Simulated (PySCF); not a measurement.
# C5H6F3P: what the fields show

```json
{"atom": "C", "x (Å)": "-2.0827", "y (Å)": "1.4379", "z (Å)": "0.0223"}
{"atom": "C", "x (Å)": "-1.1446", "y (Å)": "0.5521", "z (Å)": "0.3194"}
{"atom": "C", "x (Å)": "-0.3763", "y (Å)": "-0.1699", "z (Å)": "-0.7008"}
{"atom": "P", "x (Å)": "-0.1549", "y (Å)": "-2.0265", "z (Å)": "-0.5774"}
{"atom": "C", "x (Å)": "1.0497", "y (Å)": "-0.6223", "z (Å)": "-0.4630"}
{"atom": "C", "x (Å)": "1.7653", "y (Å)": "-0.2750", "z (Å)": "0.8061"}
{"atom": "F", "x (Å)": "3.0068", "y (Å)": "-0.7860", "z (Å)": "0.8188"}
{"atom": "F", "x (Å)": "1.9065", "y (Å)": "1.0546", "z (Å)": "0.9644"}
{"atom": "F", "x (Å)": "1.1693", "y (Å)": "-0.7190", "z (Å)": "1.9242"}
{"atom": "H", "x (Å)": "-2.3258", "y (Å)": "1.6881", "z (Å)": "-0.9969"}
{"atom": "H", "x (Å)": "-2.6357", "y (Å)": "1.9499", "z (Å)": "0.7891"}
{"atom": "H", "x (Å)": "-0.9243", "y (Å)": "0.3220", "z (Å)": "1.3526"}
{"atom": "H", "x (Å)": "-0.5669", "y (Å)": "0.1790", "z (Å)": "-1.7129"}
{"atom": "H", "x (Å)": "-0.4179", "y (Å)": "-2.0736", "z (Å)": "0.7956"}
{"atom": "H", "x (Å)": "1.7271", "y (Å)": "-0.5032", "z (Å)": "-1.3057"}
```

Geometry: GFN2-xTB.

These are results of PySCF, PBE0/pcSseg-1, SCF density, gas phase, non-relativistic, not measurements.

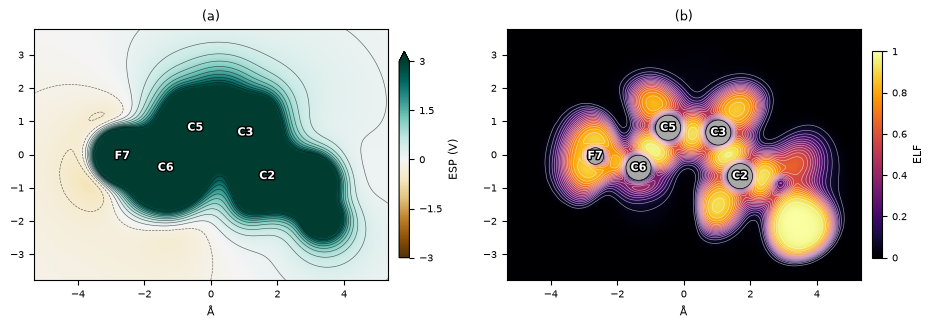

Figure 1. (a) electrostatic potential; (b) electron localisation function on the plane of atoms C5, C6 and F7. Grey discs cover the atomic cores in the ELF map.

What do the fields say about this system?

Answer. The section cuts through C and F sites.
C–F (1.34 Å): the ELF peaks at about 0.85 between the atoms: a polar covalent bond.
C–C (1.47 Å): the ELF peaks at about 0.95 between the atoms: localised, covalent bonding.
C–C (1.51 Å): the ELF peaks at about 0.90 between the atoms, as expected for localised, covalent bonding.
The ELF also peaks beside F7, away from the bonds: lone-pair regions.
In this plane, outside the dense part of the molecule, the potential is most negative (−0.6 V) near F7.

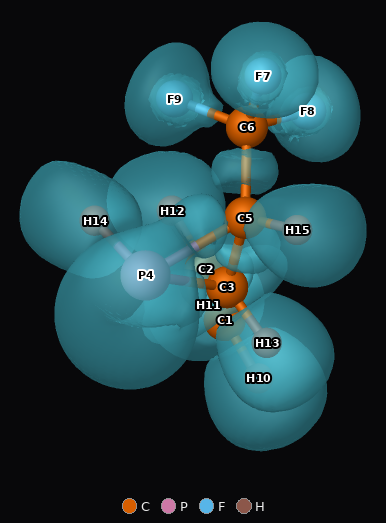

Figure 2. Isosurface of the electron localisation function at 0.75 (cyan), seen at an oblique angle. Core shells and regions of very low density are left out.

What do the ELF domains correspond to?

Answer. The surface consists of four regions between bonded C–C atoms (shared pairs), six regions around hydrogen nuclei, three regions on F in which the atom's valence shell and bonds are merged and one region on P in which the atom's valence shell and bonds are merged. Along the contacts the grid gives the following. C–C (1.32 Å): the ELF peaks at about 0.90 between the atoms; a multiple bond.

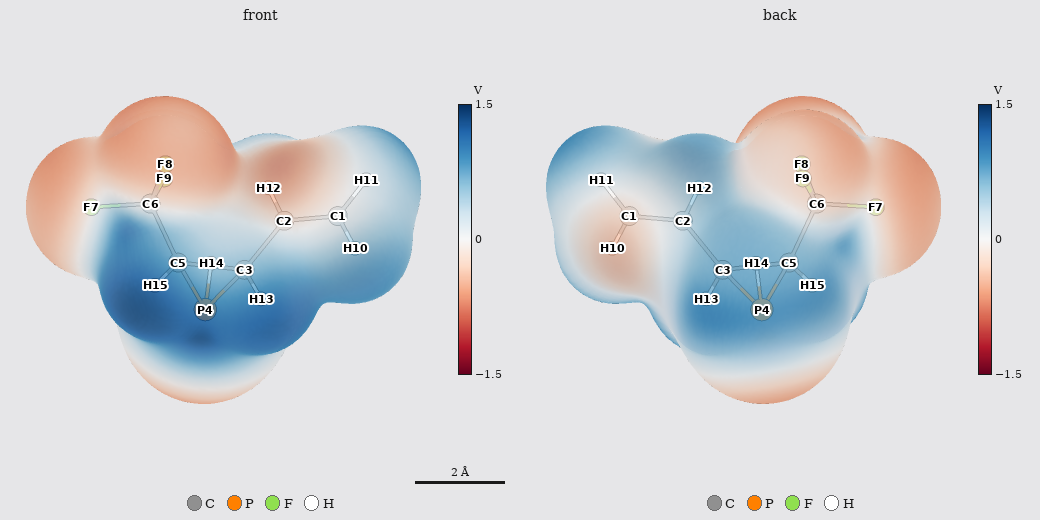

Figure 3. The molecular electrostatic potential painted on the density surface at 0.002 e/bohr³, seen from the front and from behind; the colour scale runs from red (negative) to blue (positive).

Where is the surface potential most negative and most positive?

Answer. The most negative region (about −0.7 V) lies over C1, C2, F7 and F8, the most positive (about +1.3 V) over C3, P4, C5 and H15.

How polar is the molecule by this calculation?

Answer. Its dipole moment is 1.80 D.

Cost: the PBE0/pcSseg-1 NMR shielding run behind this (15 atoms in its input) needed 38 s of wall time on one thread of Arm Neoverse V1, with a peak memory of 0.84 GiB. The host was shared, so the time is rough.
